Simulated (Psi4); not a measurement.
# CH6O2Si (SMILES C[SiH](O)O) at 5 levels

We compute a comparison of 5 runs (B3LYP/cc-pVDZ, BHLYP/cc-pVDZ, CAM-B3LYP/cc-pVDZ, M06-2X/cc-pVDZ, PBE0/cc-pVDZ) of CH6O2Si. 

Program for the calculation: Psi4 1.11.

1 further run of the same task is left out (set aside as unsound or not needed).

## Step 1: Starting point

CH6O2Si has 10 atoms, charge 0, and is taken as a singlet. As SMILES, `C[SiH](O)O`. One bond was lengthened or shortened from a relaxed shape.

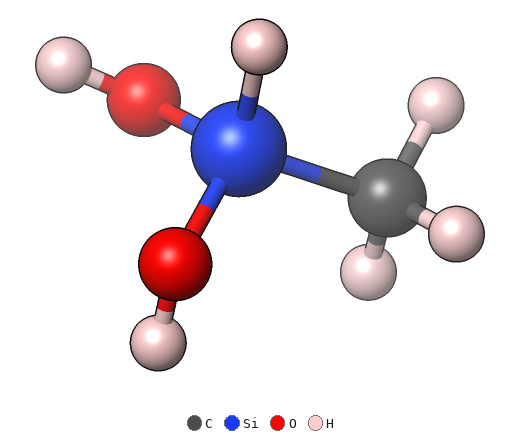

Viewed from a chosen angle; carbon dark grey, silicon blue, oxygen red, hydrogen pink.

## Step 2: The energy at B3LYP/cc-pVDZ (run 1)

Input file calc.inp:

```
memory 1600 MB

molecule geom {
  0 1
  C     -2.28452393     0.61718455    -0.53954704
  Si     1.13682522     0.30008851     0.12790422
  O      1.38796982    -2.22458559     1.93070295
  O      2.85175168     0.07048678    -2.45799701
  H     -3.01792664    -1.07903362    -1.46400106
  H     -3.50241840     0.92426505     1.47549816
  H     -2.64621751     2.23479011    -1.76975875
  H      2.21604781     2.54867362     1.40894956
  H      3.03411025    -2.62312883     2.57132010
  H      2.41163447    -1.22605431    -3.64342220
  units au
  symmetry c1
}

set globals {
  puream               true
  e_convergence        1e-09
  d_convergence        1e-08
  scf_type             pk
  dft_radial_points    99
  dft_spherical_points 590
}

e_tot, wfn = energy("b3lyp/cc-pVDZ", return_wfn=True)
oeprop(wfn, "DIPOLE", "LOWDIN_CHARGES", "MAYER_INDICES")
```

Started as:

```console
$ psi4 -i calc.inp -o calc.out -n 1
```

calc.out:

```text
[...]
  Running in c1 symmetry.
[...]
  Nuclear repulsion =  183.322282253917507
[...]
  Multiplicity = 1
[...]
  Nalpha       = 21
  Nbeta        = 21
[...]
    Number of basis functions: 90
[...]
   @RKS iter   1:  -481.28908117008160   -2.04546e-01   1.16970e-02 ADIIS/DIIS
[...]
   @RKS iter  11:  -481.75917419683952   -8.98126e-12   7.29660e-09 DIIS
[...]
  @RKS Final Energy:  -481.75917419683952
   => Energetics <=
    Nuclear Repulsion Energy =            183.3222822539175070
    One-Electron Energy =               -1028.5050627123723643
    Two-Electron Energy =                 400.4805983052760894
    DFT Exchange-Correlation Energy =     -37.0569920436607134
    Empirical Dispersion Energy =           0.0000000000000000
    VV10 Nonlocal Energy =                  0.0000000000000000
    Total Energy =                       -481.7591741968395240
[...]
 Multipole Moments:
 ------------------------------------------------------------------------------------
     Multipole            Electronic (a.u.)      Nuclear  (a.u.)        Total (a.u.)
 ------------------------------------------------------------------------------------
 L = 1.  Multiply by 2.5417464519 to convert [e a0] to [Debye]
 Dipole X            :          3.4274254           -3.4346852           -0.0072598
 Dipole Y            :         -1.4280933            1.0702025           -0.3578908
 Dipole Z            :          0.0079299           -0.2153430           -0.2074131
 Magnitude           :                                                    0.4137133
[...]
```

It took 37 s on 1 thread of Intel Xeon Platinum 8259CL at 2.50GHz (Skylake/Cascade Lake), shared host; peak memory 1.1 GiB.

## Step 3: Energy and gradient at BHLYP/cc-pVDZ (run 2)

Input file calc.in:

```
memory 1600 MB

molecule system {
  0 1
  C     -2.28452393     0.61718455    -0.53954704
  Si     1.13682522     0.30008851     0.12790422
  O      1.38796982    -2.22458559     1.93070295
  O      2.85175168     0.07048678    -2.45799701
  H     -3.01792664    -1.07903362    -1.46400106
  H     -3.50241840     0.92426505     1.47549816
  H     -2.64621751     2.23479011    -1.76975875
  H      2.21604781     2.54867362     1.40894956
  H      3.03411025    -2.62312883     2.57132010
  H      2.41163447    -1.22605431    -3.64342220
  units au
  symmetry c1
}

set basis cc-pVDZ
set puream true
set e_convergence 1e-09
set d_convergence 1e-08
set scf_type pk
set dft_radial_points 99
set dft_spherical_points 590

gradient("bhhlyp")
print_variables()
```

Started as:

```console
$ psi4 calc.in calc.out -n 1
```

calc.out:

```text
[...]
  Running in c1 symmetry.
[...]
  Nuclear repulsion =  183.322282253917507
[...]
  Multiplicity = 1
[...]
  Nalpha       = 21
  Nbeta        = 21
[...]
    Number of basis functions: 90
[...]
   @RKS iter   1:  -481.33332622434767   -5.21022e-01   9.44734e-03 ADIIS/DIIS
[...]
   @RKS iter  11:  -481.64011948252357   -4.71800e-12   5.03751e-09 DIIS
[...]
  @RKS Final Energy:  -481.64011948252357
   => Energetics <=
    Nuclear Repulsion Energy =            183.3222822539175070
    One-Electron Energy =               -1028.4911869211202884
    Two-Electron Energy =                 387.2026910269475479
    DFT Exchange-Correlation Energy =     -23.6739058422683222
    Empirical Dispersion Energy =           0.0000000000000000
    VV10 Nonlocal Energy =                  0.0000000000000000
    Total Energy =                       -481.6401194825235734
[...]
  -Total Gradient:
     Atom            X                  Y                   Z
    ------   -----------------  -----------------  -----------------
       1        0.034264187879    -0.008510152800    -0.053931200756
       2        0.007475389792    -0.015320447721    -0.009183492144
       3       -0.005145313566     0.014312894633    -0.009767826929
       4       -0.007630274992     0.004333835899     0.016138006323
       5        0.002149674561     0.000786819070    -0.001600389745
       6       -0.036043055451     0.009042283093     0.059945881054
       7        0.002027411208    -0.001623031477    -0.001347241823
       8        0.000426502766     0.000426674267     0.000768834114
       9        0.003333859672    -0.000880667464     0.001293422220
      10       -0.000860389845    -0.002556065391    -0.002318240412
[...]
```

Run time: 57 s. Hardware: 1 thread of Intel Xeon Platinum 8259CL at 2.50GHz (Skylake/Cascade Lake), shared host; peak memory 1.1 GiB.

Runs 3 to 4 aren't shown in full; the table further down has their settings and results.

## Step 4: A single-point energy at PBE0/cc-pVDZ (run 5)

Input file job.dat:

```
memory 1600 MB

molecule mol {
  0 1
  C     -2.28452393     0.61718455    -0.53954704
  Si     1.13682522     0.30008851     0.12790422
  O      1.38796982    -2.22458559     1.93070295
  O      2.85175168     0.07048678    -2.45799701
  H     -3.01792664    -1.07903362    -1.46400106
  H     -3.50241840     0.92426505     1.47549816
  H     -2.64621751     2.23479011    -1.76975875
  H      2.21604781     2.54867362     1.40894956
  H      3.03411025    -2.62312883     2.57132010
  H      2.41163447    -1.22605431    -3.64342220
  units au
  symmetry c1
}

set reference rks
set puream true
set e_convergence 1e-09
set d_convergence 1e-08
set scf_type pk
set dft_radial_points 99
set dft_spherical_points 590

result, w = energy('pbe0/cc-pVDZ', return_wfn=True)
oeprop(w, 'QUADRUPOLE', 'MAYER_INDICES', 'DIPOLE', title='PBE0')
```

Started as:

```console
$ psi4 job.dat job.out -n 1
```

job.out:

```text
[...]
  Running in c1 symmetry.
[...]
  Nuclear repulsion =  183.322282253917507
[...]
  Multiplicity = 1
[...]
  Nalpha       = 21
  Nbeta        = 21
[...]
    Number of basis functions: 90
[...]
   @RKS iter   1:  -481.01766961092835   -3.00680e-01   1.06395e-02 ADIIS/DIIS
[...]
   @RKS iter  11:  -481.40672995913224   -5.34328e-12   6.00807e-09 DIIS
[...]
  @RKS Final Energy:  -481.40672995913224
   => Energetics <=
    Nuclear Repulsion Energy =            183.3222822539175070
    One-Electron Energy =               -1028.5370293646428763
    Two-Electron Energy =                 398.2903415003838745
    DFT Exchange-Correlation Energy =     -34.4823243487907050
    Empirical Dispersion Energy =           0.0000000000000000
    VV10 Nonlocal Energy =                  0.0000000000000000
    Total Energy =                       -481.4067299591322353
[...]
 Multipole Moments:
 ------------------------------------------------------------------------------------
     Multipole            Electronic (a.u.)      Nuclear  (a.u.)        Total (a.u.)
 ------------------------------------------------------------------------------------
 L = 1.  Multiply by 2.5417464519 to convert [e a0] to [Debye]
 Dipole X            :          3.4134199           -3.4346852           -0.0212652
 Dipole Y            :         -1.4244028            1.0702025           -0.3542003
 Dipole Z            :          0.0125264           -0.2153430           -0.2028166
 Magnitude           :                                                    0.4087110
 L = 2.  Multiply by 1.3450342976 to convert [e a0^2] to [Debye ang]
 Quadrupole XX       :       -173.1702789          149.9308233          -23.2394556
 Quadrupole XY       :         28.3876893          -30.9795406           -2.5918513
[...]
```

Wall time 36 s (1 thread of Intel Xeon Platinum 8259CL at 2.50GHz (Skylake/Cascade Lake), shared host); peak memory 1.1 GiB.

## Step 5: The series

| run | level | task | energy (Eh) | dipole moment (D) | HOMO energy (eV) | LUMO energy (eV) | wall time |
| --- | --- | --- | --- | --- | --- | --- | --- |
| 1 | B3LYP/cc-pVDZ | energy | -481.759174 | 1.05 | -8.04 | 0.98 | 37 s |
| 2 | BHLYP/cc-pVDZ | gradient | -481.640119 | 1.00 | -9.72 | 2.11 | 57 s |
| 3 | CAM-B3LYP/cc-pVDZ | energy | -481.668747 | 1.04 | -9.69 | 2.26 | 47 s |
| 4 | M06-2X/cc-pVDZ | energy | -481.641121 | 1.02 | -9.63 | 2.12 | 68 s |
| 5 | PBE0/cc-pVDZ | energy | -481.406730 | 1.04 | -8.30 | 1.36 | 36 s |

## Step 6: Outcome

| quantity | value |
| --- | --- |
| run 5: total energy | -481.40673 Eh |
| run 5: dipole moment | 1.04 D |
| run 5: HOMO energy | -8.30 eV |
| run 5: LUMO energy | 1.36 eV |
| run 5: HOMO–LUMO gap | 9.66 eV |

**Reading.** The dipole moment (its size) runs from 1.00 D (BHLYP/cc-pVDZ) to 1.05 D (B3LYP/cc-pVDZ). The HOMO–LUMO gap runs from 9.02 eV (B3LYP/cc-pVDZ) to 11.95 eV (CAM-B3LYP/cc-pVDZ). Totals of different functionals can't be ranked against each other. All runs together took 4.1 min, the longest 68 s.
